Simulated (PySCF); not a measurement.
**CH₆Si, SMILES `C[SiH3]`: what the electrons do**

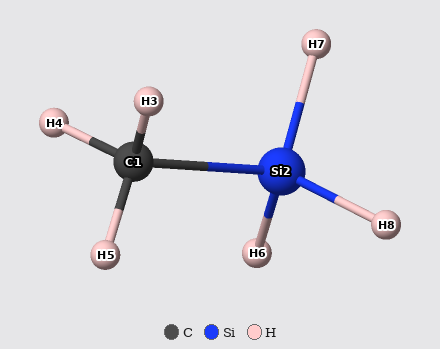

The molecule, with its atoms numbered as below. No frequency check shows the geometry to be a minimum.

Geometry (Å), atoms numbered from 1:

```
C1      -1.2503   -0.0001    0.0000
Si2      0.6452    0.0000    0.0000
H3      -1.6452   -0.1097    1.0064
H4      -1.6452    0.9265   -0.4081
H5      -1.6453   -0.8166   -0.5983
H6       1.1352    0.1536   -1.3718
H7       1.1352    1.1112    0.8189
H8       1.1351   -1.2648    0.5529
```

## 1. Bonding charge

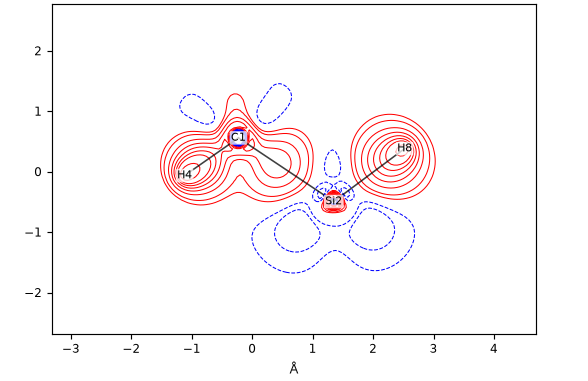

Deformation density (molecule less spherical, spin-averaged free atoms) in the plane of C1, Si2, H4 and H8; contours at ±0.05 to ±0.8 e/Å³; solid red lines: gain, dashed blue lines: loss.

Level of theory: ωB97X/def2-TZVP (PySCF), at a geometry from GFN2-xTB.

**How much density has each bond in this plane gained at its critical point, relative to the free atoms?**

C1–H4: +0.69 e/Å³ at the bond critical point (bond length 1.09 Å, Mayer order 1.0). Si2–H8: +0.23 e/Å³ at the bond critical point (bond length 1.47 Å, Mayer order 1.0). C1–Si2: +0.19 e/Å³ at the bond critical point (bond length 1.90 Å, Mayer order 1.0). In all, 1.9 electrons gather in the regions of gain relative to the promolecule.

**Where do the Hirshfeld charges lie?**

The highest Hirshfeld charge is on Si2 (+0.34 e), the lowest on C1 (−0.23 e).

```json
{"atom": "C1", "charge (e)": "−0.23"}
{"atom": "Si2", "charge (e)": "+0.34"}
{"atom": "H3", "charge (e)": "+0.05"}
{"atom": "H4", "charge (e)": "+0.05"}
{"atom": "H5", "charge (e)": "+0.05"}
{"atom": "H6", "charge (e)": "−0.08"}
{"atom": "H7", "charge (e)": "−0.08"}
{"atom": "H8", "charge (e)": "−0.08"}
```

## 2. Bond critical points

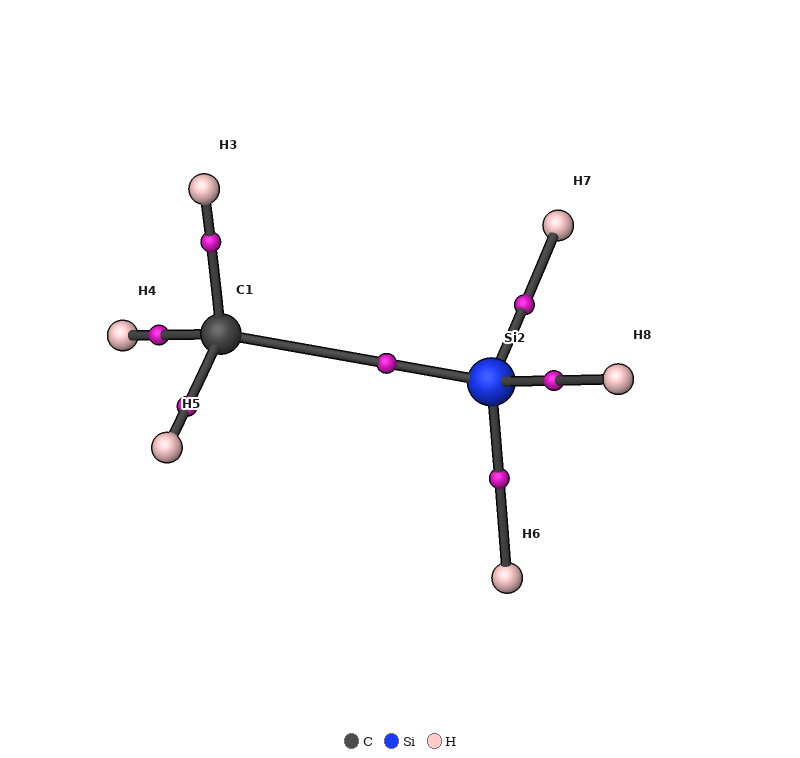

Molecular graph of the electron density (QTAIM): bond paths, bond critical points (magenta), ring points (cyan, if any); weak paths are dashed.

**How many critical points of each kind are there, and does the count close?**

8 nuclei, 7 bond, 0 ring and 0 cage critical points: 8 − 7 + 0 − 0 = 1, as the Poincaré–Hopf relation requires.

**Tabulate density, Laplacian, ellipticity and energy density at the bond critical points (atomic units).**

```json
{"bond": "C1–H5 (3 alike)", "length (Å)": "1.087", "ρ (a.u.)": "0.275", "∇²ρ (a.u.)": "−0.92", "ε": "0.02", "H (a.u.)": "−0.278"}
{"bond": "Si2–H6 (3 alike)", "length (Å)": "1.465", "ρ (a.u.)": "0.125", "∇²ρ (a.u.)": "+0.19", "ε": "0.01", "H (a.u.)": "−0.078"}
{"bond": "C1–Si2", "length (Å)": "1.895", "ρ (a.u.)": "0.118", "∇²ρ (a.u.)": "+0.16", "ε": "0.00", "H (a.u.)": "−0.072"}
```

**What kind of interaction is C1–H5?**

Shared-shell (covalent): ρ = 0.275, ∇²ρ = −0.92, H = −0.278 a.u.

## 3. Local ionisation energy

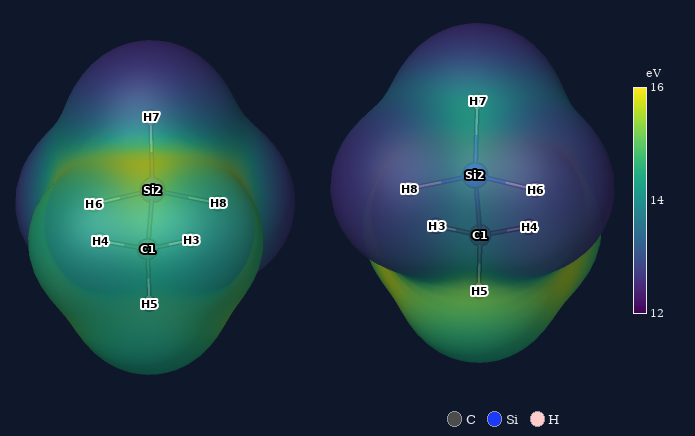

Average local ionisation energy on the surface of electron density 0.001 a.u. (back view left, front view right).

**Locate the minima of the map.**

The lowest value is 12.6 eV, 1.5 Å from H6, and at like points elsewhere. Further minima include 14.2 eV, near H5 (1.80 Å), H4 (1.87 Å), H3 (1.97 Å) and C1 (1.98 Å). For comparison, the highest occupied orbital lies at −11.6 eV.

## 4. In an electric field

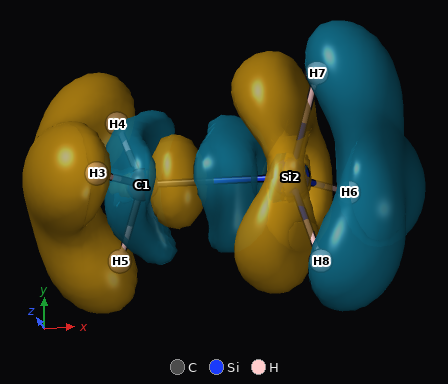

Change of the electron density in a uniform field of 0.21 V/Å, surfaces at ±0.0015 e/Å³ (yellow: gain, teal: loss).

Method: ωB97X/def2-TZVP; geometry: GFN2-xTB; program: PySCF. A basis without diffuse functions makes polarisabilities too small.

**Along which Cartesian direction does the field point?**

Along +x: electrons gather on the −x side, against the field.

**What dipole is induced, and what polarisability does it imply?**

The induced dipole is 0.44 D (along the field); α along this axis, from the fields in both directions, is 44 bohr³ (6.5 Å³).

**Which atoms gain and lose the most charge?**

Electrons gather most on H3, H4 and H5 alike (Hirshfeld charge changes by −0.005 e) and leave Si2 most (+0.006 e); 0.042 electrons are displaced in all.

## 5. Removing or adding an electron

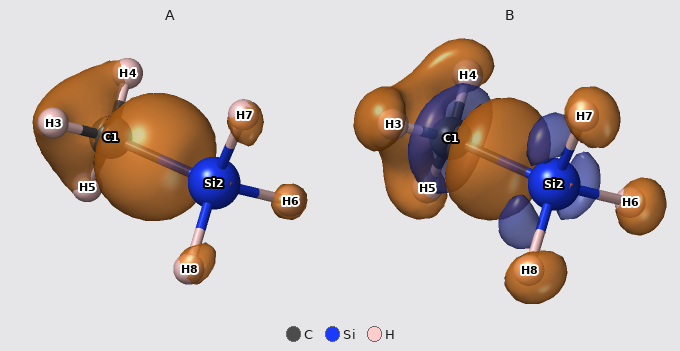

The Fukui function f⁻ from two separate SCF calculations and the density of the HOMO, at ±0.04 e/Å³ (orange positive, blue negative).

Computed with PySCF, ωB97X/def2-TZVP, geometry: GFN2-xTB.

**Which panel is which, and how good is the frozen-orbital picture?**

B is f⁻ (it has negative regions), A the HOMO density. The HOMO lies on C1 (43 %) and Si2 (30 %); f⁻ (Hirshfeld-condensed) is largest on C1 (0.24) and Si2 (0.23); the vertical ionisation energy is 11.55 eV. Relaxation shifts 27 % of the electron between atoms. The orbital energy is −11.56 eV.

The PySCF runs shown took 5.2 s, 11 s and 36 s on 1 thread of Intel(R) Xeon(R) 6975P-C (Granite Rapids), with other jobs on the host.
